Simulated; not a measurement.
# Diamond(111) ending in F, face by face

A diamond(111) slab of 6 atomic planes whose upper face ends in F on 50 % of the surface atoms and hydrogen on the rest, and whose lower face ends in hydrogen (a = 2.522 Å in the plane for the 1 × 1 cell; the run's own cell, to which the k-points belong, is 2 × 2). Each panel weighs the states by their share in the outer region on that side and the vacuum beyond, unfolded onto the zone of the 1 × 1 surface cell. Calculated with the PBE functional (a plane-wave cutoff of 420 eV and 6 × 6 × 1 k-points). Zero is the highest filled state on the path.

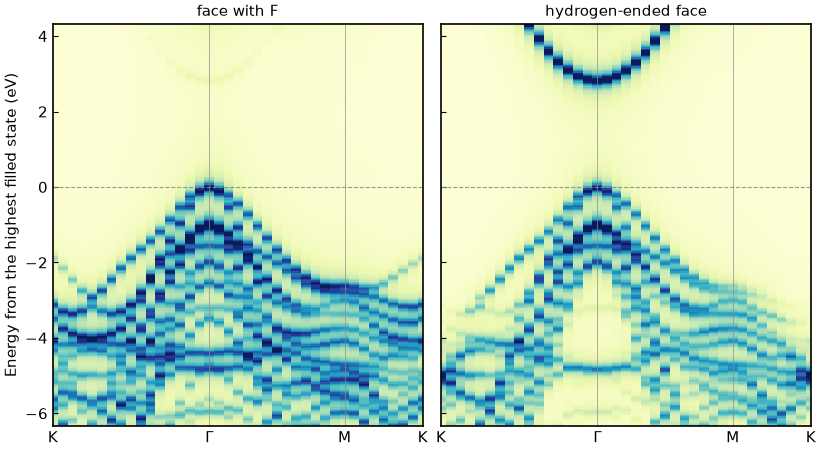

Some levels keep to one side. These, for example, have over 60 % of the weight in the outer layers of one face and under 10 % in those of the other:

| held by | point | energy (eV) | share there (%) | share at the other face (%) |
| --- | --- | --- | --- | --- |
| face with F | Γ | −4.41 | 99 | 0 |
| face with F | Γ | −3.49 | 98 | 0 |
| face with F | K | −3.49 | 90 | 3 |
| hydrogen-ended face | Γ | 2.82 | 86 | 1 |
| hydrogen-ended face | K | −5.00 | 80 | 5 |

For comparison, half of the levels shown have more than 39 % of their weight in the outer layers with F and more than 29 % in those of the other face. In so thin a slab bulk bands appear as separate lines too, which reach both faces. Empty levels, the lowest ones included, can lie mostly in the vacuum beyond the atoms, which counts to the nearer face. For this picture levels are drawn 160 meV wide (full width at half height); dark means much weight. Each panel has its own colour scale. Spin–orbit coupling is left out.

Run time: 1.7 min on 4 threads of Arm Neoverse V1, shared host (SCF, states at listed k-points and DOS, PBE, H3C12F, 32 atoms, k-mesh 6×6×1, cutoff 420 eV).
